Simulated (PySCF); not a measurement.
**NMR shielding calculation, with input and output: C3H7FOSi**

The run: NMR shielding calculation of C3H7FOSi. Method and program: GIAO WP04/pcSseg-1 NMR shielding, non-relativistic, gas phase (PySCF 2.14.0).

The geometry comes from this level: PBE0-D3(BJ)/def2-SVP. Figures and captions count atoms from 1; the log counts them from 0 in places.

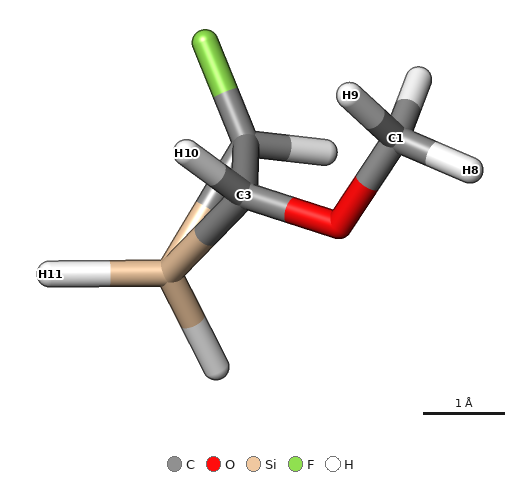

The structure as given in the input (stick view, seen at a tilt; atoms are numbered from 1 in the order of the input).

## Input file
```
{"job": {"kind": "nmr", "xc": "WP04", "basis": "pcSseg-1", "pop": false}, "charge": 0, "multiplicity": 1}
C      1.948118     0.242320    -0.647068
O      1.180719    -0.026931     0.495009
C     -0.138669     0.354355     0.357216
Si    -1.601920    -0.311770     1.329060
C     -1.097033    -0.472709    -0.477336
F     -1.697839     0.107563    -1.552332
H      1.561298    -0.283853    -1.540122
H      2.972288    -0.102238    -0.450180
H      1.973630     1.325437    -0.874091
H     -0.294535     1.433077     0.155108
H     -2.594918     0.699914     1.765893
H     -1.505829    -1.533843     2.164710
H     -0.697519    -1.470747    -0.716970
```

The first line tells a small driver script what to run in PySCF; the rest is the geometry in Å.

Run on 1 CPU thread, shared host.

Command:
```bash
OMP_NUM_THREADS=1 python <driver script> task.json out
```

## Log
```
coarse grid: 11400 points
cycle   1  E = -592.1115116864  dE =  6.821e-01  |g| = 1.045e+00  |ddm| = 3.235e+00
cycle   2  E = -591.7263212702  dE =  3.852e-01  |g| = 1.753e+00  |ddm| = 2.495e+00
cycle   3  E = -592.2954989322  dE = -5.692e-01  |g| = 1.397e-01  |ddm| = 1.938e+00
cycle   4  E = -592.2984623190  dE = -2.963e-03  |g| = 7.372e-02  |ddm| = 1.516e-01
cycle   5  E = -592.2993676414  dE = -9.053e-04  |g| = 2.382e-02  |ddm| = 6.876e-02
cycle   6  E = -592.2994723208  dE = -1.047e-04  |g| = 4.369e-03  |ddm| = 2.518e-02
cycle   7  E = -592.2994767847  dE = -4.464e-06  |g| = 9.637e-04  |ddm| = 4.782e-03
final grid: 105968 points
cycle   8  E = -592.3717956361  dE = -3.963e-05  |g| = 1.024e-02  |ddm| = 2.418e-02
cycle   9  E = -592.3717639644  dE =  3.167e-05  |g| = 1.677e-02  |ddm| = 1.554e-02
cycle  10  E = -592.3718149792  dE = -5.101e-05  |g| = 1.309e-03  |ddm| = 1.011e-02
cycle  11  E = -592.3718153471  dE = -3.678e-07  |g| = 2.684e-04  |ddm| = 1.292e-03
cycle  12  E = -592.3718153625  dE = -1.542e-08  |g| = 8.113e-05  |ddm| = 2.697e-04
cycle  13  E = -592.3718153636  dE = -1.114e-09  |g| = 2.677e-05  |ddm| = 8.974e-05
cycle  14  E = -592.3718153637  dE = -1.254e-10  |g| = 7.755e-06  |ddm| = 2.709e-05
```

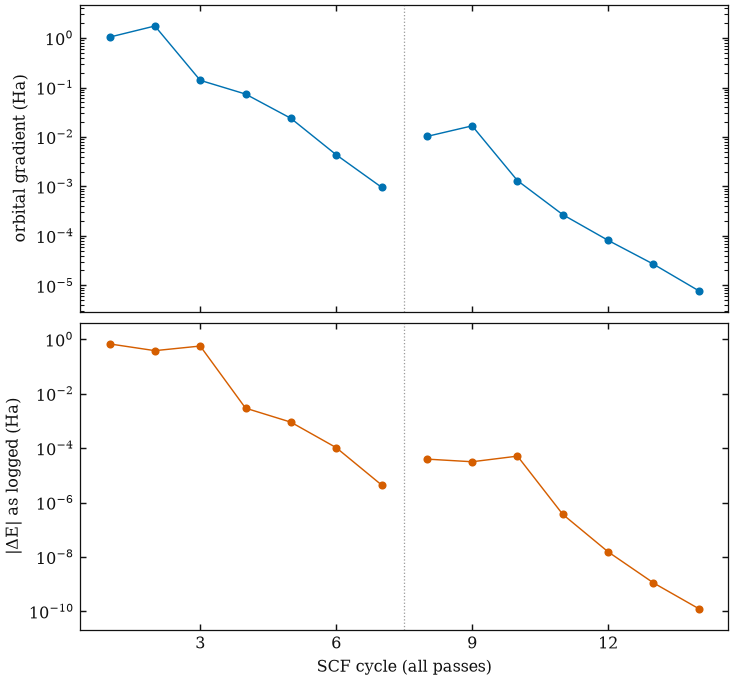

Convergence of the self-consistent field: orbital gradient and size of the energy change against the SCF cycle. The dotted line marks the change from a coarse to the final integration grid. The first 7 cycles use a coarse grid, the final grid takes over at cycle 8, and the field converges after 14 cycles in all.

```
converged SCF energy = -592.3718153637

GIAO shielding tensors (ppm)
atom      isotropic    diamagn.    paramagn.     s11        s22        s33       span
  0 C      111.856     245.259    -133.403     81.325     87.486    166.757     85.433
  1 O      295.412     397.335    -101.923    272.736    284.907    328.592     55.856
  2 C      107.237     251.715    -144.478     70.614     82.108    168.991     98.378
  3 Si     438.915     882.539    -443.624    356.420    390.421    569.905    213.486
  4 C       90.106     251.276    -161.170     32.708     65.900    171.711    139.003
  5 F      411.293     475.819     -64.526    364.814    417.255    451.810     86.997
  6 H       28.219      30.830      -2.611     24.621     26.873     33.163      8.543
  7 H       28.219      28.295      -0.077     24.598     25.710     34.348      9.751
  8 H       28.523      29.543      -1.020     25.402     26.186     33.982      8.580
  9 H       28.141      32.062      -3.922     24.655     28.450     31.316      6.661
 10 H       28.617      29.642      -1.025     24.524     26.702     34.626     10.103
 11 H       28.779      29.801      -1.022     24.755     26.756     34.825     10.070
 12 H       26.956      31.318      -4.362     24.802     27.231     28.836      4.033
```

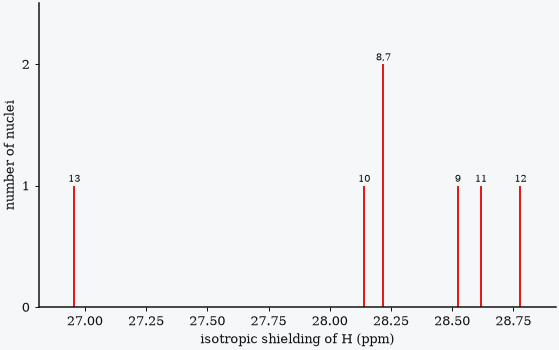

Isotropic shieldings of the hydrogen nuclei in this fixed geometry, labelled by atom number; shielding grows to the right, so chemical shift grows to the left. The least shielded is H13 (27.0 ppm), the most shielded H12 (28.8 ppm).

## Summary

| quantity | value |
| --- | --- |
| outcome | converged |
| total energy | −592.371815 hartree |
| HOMO | −8.23 eV |
| LUMO | −1.83 eV |
| dipole moment | 0.78 D |
| isotropic shielding, C | 90.1 to 111.9 ppm |
| isotropic shielding, O | 295.4 ppm |
| isotropic shielding, Si | 438.9 ppm |
| isotropic shielding, F | 411.3 ppm |
| isotropic shielding, H | 27.0 to 28.8 ppm |
| wall time | 10 s |
| peak memory | 0.75 GiB |

Hardware: one thread of Arm Neoverse V2. The machine was shared with other jobs.
